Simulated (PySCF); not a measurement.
# Run report: AlSbH₃F, property calculation

The run: property calculation of AlSbH₃F. Method and program: HF/ccECP-cc-pVTZ, RHF, core potentials ccecp (PySCF 2.14.0).

The geometry comes from this level: PBE0-D4/def2-TZVP.

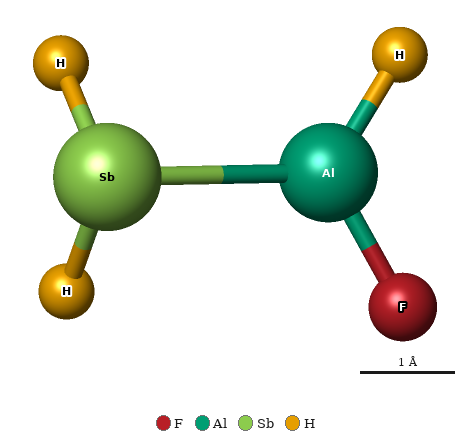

Fig. 1: The input geometry (ball-and-stick view, seen at a tilt). Sticks mark near contacts. Bond lengths as drawn: Al–F 1.65 Å, Al–H 1.58 Å, Al–Sb 2.64 Å and H–Sb 1.71 Å.

### The input (input.py)
```python
from pyscf import gto, scf

system = gto.M(
    atom='''
F   -1.114600  -1.632400   1.262300
Al  -0.336100  -1.039300  -0.069800
Sb   1.279900   1.003700   0.334800
H   -0.594800  -1.800700  -1.431700
H    0.842100   1.592000  -1.209900
H   -0.034400   1.812900   1.068100
''',
    max_memory=1860,
    verbose=3,
    basis='ccecp-cc-pvtz',
    ecp='ccecp',
)

hf = scf.RHF(system)
hf = hf.density_fit()
hf.init_guess = '1e'
hf.max_cycle = 91
hf.kernel()

energy = hf.e_tot
print('E = %.10f Eh' % energy)
dip = hf.dip_moment()
pop, q = hf.mulliken_pop()
quad = hf.quad_moment()
```

Run on 1 thread of Arm Neoverse V1, 24 GiB of memory available, shared host.

Launched with:
```bash
OMP_NUM_THREADS=1 python input.py
```

### The program's output
```
WARN: Even tempered Gaussians are generated as DF auxbasis for  Al Sb F H

converged SCF energy = -33.0482585695355
E = -33.0482585695 Eh
Dipole moment(X, Y, Z, Debye):  0.84542,  0.47695, -1.08031
 ** Mulliken pop  **
pop of  0 F 2s            1.92183
pop of  0 F 3s           -0.00940
pop of  0 F 4s            0.00180
pop of  0 F 2px           1.81878
pop of  0 F 2py           1.83078
pop of  0 F 2pz           1.80162
pop of  0 F 3px           0.01853
pop of  0 F 3py           0.01806
pop of  0 F 3pz           0.01742
pop of  0 F 4px           0.03046
pop of  0 F 4py           0.03345
pop of  0 F 4pz           0.00699
pop of  0 F 3dxy          0.00002
pop of  0 F 3dyz          0.00005
pop of  0 F 3dz^2         0.00006
pop of  0 F 3dxz          0.00006
pop of  0 F 3dx2-y2       0.00002
pop of  0 F 4dxy          0.00063
pop of  0 F 4dyz          0.00146
pop of  0 F 4dz^2         0.00168
pop of  0 F 4dxz          0.00168
pop of  0 F 4dx2-y2       0.00061
pop of  0 F 4f-3          0.00000
pop of  0 F 4f-2          0.00003
pop of  0 F 4f-1          0.00003
pop of  0 F 4f+0          0.00003
pop of  0 F 4f+1          0.00003
pop of  0 F 4f+2          0.00002
pop of  0 F 4f+3          0.00000
pop of  1 Al 3s           1.20066
pop of  1 Al 4s          -0.00645
pop of  1 Al 5s          -0.33593
pop of  1 Al 3px          0.30629
pop of  1 Al 3py          0.45262
pop of  1 Al 3pz          0.47092
pop of  1 Al 4px          0.02465
pop of  1 Al 4py          0.03150
pop of  1 Al 4pz          0.07857
pop of  1 Al 5px         -0.09147
pop of  1 Al 5py         -0.12260
pop of  1 Al 5pz         -0.15164
pop of  1 Al 3dxy         0.01888
pop of  1 Al 3dyz         0.04750
pop of  1 Al 3dz^2        0.05536
pop of  1 Al 3dxz         0.03587
pop of  1 Al 3dx2-y2      0.01261
pop of  1 Al 4dxy         0.01968
pop of  1 Al 4dyz         0.03798
pop of  1 Al 4dz^2        0.05025
pop of  1 Al 4dxz         0.01515
pop of  1 Al 4dx2-y2      0.01744
pop of  1 Al 4f-3         0.00407
pop of  1 Al 4f-2         0.01080
pop of  1 Al 4f-1         0.01164
pop of  1 Al 4f+0         0.01464
pop of  1 Al 4f+1         0.00852
pop of  1 Al 4f+2         0.01275
pop of  1 Al 4f+3         0.00308
pop of  2 Sb 5s           1.78691
pop of  2 Sb 6s          -0.00163
pop of  2 Sb 7s          -0.09280
pop of  2 Sb 5px          1.24191
pop of  2 Sb 5py          0.90306
pop of  2 Sb 5pz          0.71992
pop of  2 Sb 6px         -0.00652
pop of  2 Sb 6py         -0.01175
pop of  2 Sb 6pz         -0.01276
pop of  2 Sb 7px          0.04569
pop of  2 Sb 7py          0.10606
pop of  2 Sb 7pz          0.11974
pop of  2 Sb 5dxy         0.01017
pop of  2 Sb 5dyz         0.00550
pop of  2 Sb 5dz^2        0.00876
pop of  2 Sb 5dxz         0.00620
pop of  2 Sb 5dx2-y2      0.00191
pop of  2 Sb 6dxy         0.02915
pop of  2 Sb 6dyz         0.01280
pop of  2 Sb 6dz^2        0.03116
pop of  2 Sb 6dxz         0.02156
pop of  2 Sb 6dx2-y2      0.00967
pop of  2 Sb 4f-3         0.00159
pop of  2 Sb 4f-2         0.00288
pop of  2 Sb 4f-1         0.00254
pop of  2 Sb 4f+0         0.00282
pop of  2 Sb 4f+1         0.00182
pop of  2 Sb 4f+2         0.00061
pop of  2 Sb 4f+3         0.00108
pop of  3 H 1s            1.40728
pop of  3 H 2s           -0.11212
pop of  3 H 3s           -0.16216
pop of  3 H 2px           0.00066
pop of  3 H 2py           0.00242
pop of  3 H 2pz           0.00614
pop of  3 H 3px           0.00004
pop of  3 H 3py           0.00031
pop of  3 H 3pz           0.00093
pop of  3 H 3dxy          0.00001
pop of  3 H 3dyz          0.00011
pop of  3 H 3dz^2         0.00012
pop of  3 H 3dxz          0.00003
pop of  3 H 3dx2-y2       0.00001
pop of  4 H 1s            1.29346
pop of  4 H 2s           -0.15728
pop of  4 H 3s           -0.06898
pop of  4 H 2px           0.00467
pop of  4 H 2py           0.00435
pop of  4 H 2pz           0.01294
pop of  4 H 3px           0.00038
pop of  4 H 3py           0.00040
pop of  4 H 3pz           0.00134
pop of  4 H 3dxy          0.00002
pop of  4 H 3dyz          0.00020
pop of  4 H 3dz^2         0.00027
pop of  4 H 3dxz          0.00020
pop of  4 H 3dx2-y2       0.00003
pop of  5 H 1s            1.28937
pop of  5 H 2s           -0.16156
pop of  5 H 3s           -0.06732
pop of  5 H 2px           0.01296
pop of  5 H 2py           0.00602
pop of  5 H 2pz           0.00371
pop of  5 H 3px           0.00114
pop of  5 H 3py           0.00057
pop of  5 H 3pz           0.00043
pop of  5 H 3dxy          0.00021
pop of  5 H 3dyz          0.00009
pop of  5 H 3dz^2         0.00010
pop of  5 H 3dxz          0.00017
pop of  5 H 3dx2-y2       0.00017
 ** Mulliken atomic charges  **
charge of    0F =     -0.49674
charge of    1Al =      0.76664
charge of    2Sb =      0.05197
charge of    3H =     -0.14380
charge of    4H =     -0.09203
charge of    5H =     -0.08605
Traceless quadrupole moment (Debye*A):
```

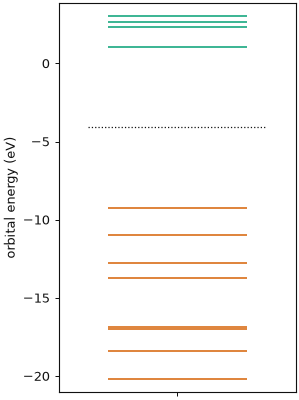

Fig. 2: Orbital energies near the frontier; the dotted line parts filled from empty levels, and levels within 0.02 eV of each other stand side by side. Highest filled −9.26 eV, lowest empty 1.07 eV, 10.33 eV apart.

### Summary

- outcome: converged
- total energy: −33.048259 hartree
- basis functions: 129
- HOMO: −9.26 eV
- LUMO: 1.07 eV
- dipole moment: 1.45 D
- wall time: 4.2 s
- peak memory: 0.19 GiB

### Notes

Settings chosen away from the usual ones: tied set to false; guess set to 1e (from minao); max_iter set to 91.
